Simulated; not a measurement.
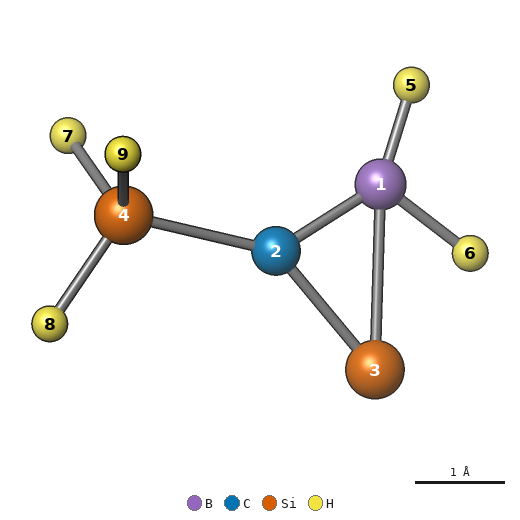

The view is orthographic, and the bar gives the scale. The geometry was computed by an optimisation with PBE0-D4/def2-TZVP. No frequency run is at hand to confirm it as a minimum.

Write Cartesian coordinates in Å in the frame of the picture: x to the right, y up, z towards the viewer, origin at the mean of the atomic positions.

```xyz
9
CH5BSi2
B    1.44   0.39  -0.45
C    0.26  -0.36  -0.05
Si   1.38  -1.70  -0.29
Si  -1.46   0.04   0.43
H    1.79   1.51  -0.64
H    2.45  -0.39  -0.70
H   -2.09   0.94  -0.58
H   -2.30  -1.18   0.54
H   -1.47   0.73   1.75
```

Run time: the PBE0-D4/def2-TZVP run behind this (9 atoms in its input) took 34 s of wall time on 2 threads of Arm Neoverse V1. The host was shared with other jobs. The program was a development build.
